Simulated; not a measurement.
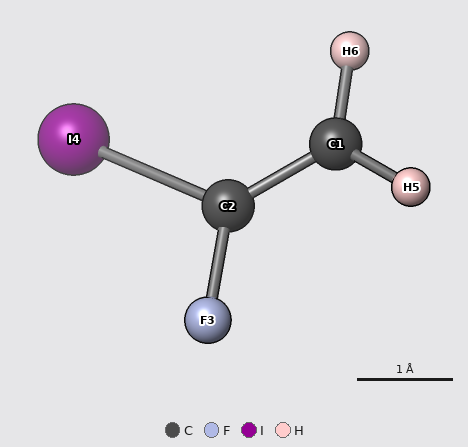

*The structure as given in the input (ball-and-stick view, seen at a tilt; atoms are numbered from 1 in the order of the input).*

C$_{2}$H$_{2}$FI: single-point calculation

System: C$_{2}$H$_{2}$FI.
Method: MP2/def2-SVP, RHF, core potentials def2-SVP.

The geometry comes from this level: PBE0-D4/def2-TZVP.

Output:
```
Functional definition: HF
  name "HF"
  exchange = exact_x
  correlation = 0
1845 factors; integrals over basis functions are off by at most 3.4e-9 eV
mean field evaluation 1: about -12863.1331 eV, gradient 3.0e1 eV
mean field evaluation 2: about -12863.2538 eV, gradient 3.0e1 eV
mean field evaluation 4: about -12865.5617 eV, gradient 3.0e0 eV
mean field evaluation 8: about -12865.6178 eV, gradient 1.2e-1 eV
mean field evaluation 16: about -12865.6179 eV, gradient 1.8e-8 eV
mean field -12865.61794737 eV, -472.8027389367 hartree, gradient 1.8e-8 eV, S^2 0.000000; 0 other end points of the search recorded, 0 dependent functions left out
7 core orbitals not correlated: weight in the atoms' cores, before any rotation towards them, 1.000 or more for the frozen orbitals, at most 0.000 for the correlated occupied ones
reference -12865.61794737 eV, -472.8027389367 hartree; 17, 17 occupied and 54, 54 virtual orbitals, 1845 factors
second order -15.42306546 eV of doubles, -0.00000000 eV of singles
Total energy: -12881.04101283 eV, -473.3695261381 hartree
```

This output came from the following input.

The input:
```yaml
crystal:
  periodic: [false, false, false]
  atoms:
    - {symbol: C, position_ang: [0.560300, 0.096200, 0.562100]}
    - {symbol: C, position_ang: [-0.445900, -0.003200, -0.283400]}
    - {symbol: F, position_ang: [-1.642400, 0.508500, -0.023500]}
    - {symbol: I, position_ang: [-0.370000, -0.947600, -2.132200]}
    - {symbol: H, position_ang: [0.416800, 0.611100, 1.504500]}
    - {symbol: H, position_ang: [1.523300, -0.328900, 0.326300]}
basis:
  gaussian: {orbitals: def2-SVP}
correlation: {method: mp2, frozen_orbitals: {C: 1, F: 1, H: 0, I: 4}}
accuracy: high
```

Launched with:
```bash
dft run run.yaml --threads 1 --pin off --max-ram 2610MiB --events-out events.jsonl --progress --plain --runs-dir runs
```

Results in brief:

- outcome: converged
- total energy: −473.369526 hartree
- SCF energy: −472.802739 hartree
- MP2 energy: −473.369526 hartree
- correlation energy: −0.566787 hartree
- basis functions: 78
- SCF solution under orbital rotations: stable
- hardware: 1 thread of Arm Neoverse V2, 24 GiB of memory available, shared host
- wall time: 2.9 s
- peak memory: 0.21 GiB
